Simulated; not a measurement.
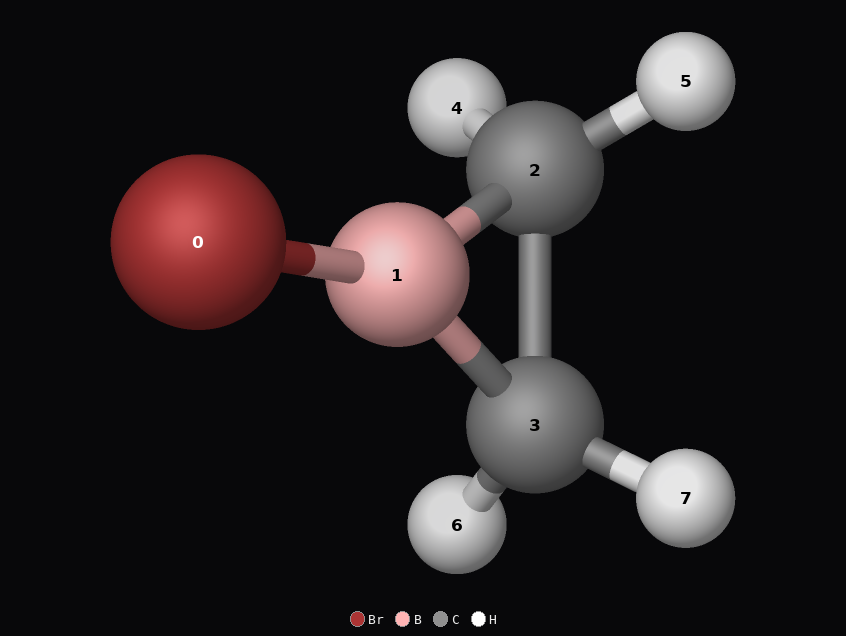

The picture shows the input geometry. Atoms are numbered from 0, in the order of the input.

The calculation was set up as follows.

```yaml
crystal:
  periodic: [false, false, false]
  atoms:
    - {symbol: Br, position_ang: [-2.586709, 0.831441, -0.543560]}
    - {symbol: B, position_ang: [-0.837849, 0.267135, -0.182422]}
    - {symbol: C, position_ang: [0.591375, 0.617208, 0.170721]}
    - {symbol: C, position_ang: [0.155341, -0.865042, -0.035245]}
    - {symbol: H, position_ang: [1.250961, 1.047947, -0.577412]}
    - {symbol: H, position_ang: [0.847208, 0.922377, 1.181516]}
    - {symbol: H, position_ang: [0.537863, -1.376316, -0.914193]}
    - {symbol: H, position_ang: [0.133912, -1.501850, 0.844694]}
basis:
  gaussian: {orbitals: def2-SVP}
hamiltonian: {xc: {name: BLYP}}
md: {timestep: 1 fs, n_steps: 20, ensemble: nvt_langevin, temperature: 500, initial_velocities: maxwell_boltzmann, friction: 0.01, seed: 1}
```

Command:

```sh
dft run in.yaml --threads 2 --pin off --events-out ev --progress --plain --max-ram 4352MiB
```

Result (its end):

```
mean field -72849.60407893 eV, -2677.1735706655 hartree, gradient 3.2e-5 eV, S^2 0.000000; 1 other end points of the search recorded, 0 dependent functions left out
the calculation of the forces begins
reference -72849.60437854 eV, -2677.1735816759 hartree; 28, 28 occupied and 66, 66 virtual orbitals, 1047 factors
md step    20: t =    20.00 fs  T =   505.2 K  F+E_penalty+E_count = -72849.60407893 eV  E_kin = 0.522412 eV  (30 SCF iters)
Total energy: -72849.60437854 eV, -2677.1735816759 hartree
Atom 0 at    -2.573332     0.815885    -0.569918 Å, force    -0.529140     0.121493     0.014482 eV/Å
Atom 1 at    -0.895363     0.197600     0.009394 Å, force     0.724536     0.871331    -0.332595 eV/Å
Atom 2 at     0.613547     0.589142     0.209783 Å, force    -0.911332     0.048804    -1.170808 eV/Å
Atom 3 at     0.085076    -0.934163     0.072605 Å, force     1.043231     0.166763    -0.297563 eV/Å
Atom 4 at     0.915172     1.040576    -0.807320 Å, force    -0.008367    -0.455206     1.162211 eV/Å
Atom 5 at     1.180464     1.002873     1.075055 Å, force    -0.225027    -0.377751    -0.257309 eV/Å
Atom 6 at     0.486230    -1.611156    -0.718006 Å, force    -0.317043     0.180897     0.278942 eV/Å
Atom 7 at     0.016075    -1.382931     1.060545 Å, force     0.223142    -0.556330     0.602641 eV/Å
Dipole moment:     0.101340    -0.064799     0.043462 e Å
```

Self-consistency was reached.

Timing: the run behind this (8 atoms in its input) took 31 s of wall time on 2 threads of Arm Neoverse V1. The host was shared with other jobs. The program was a development build.
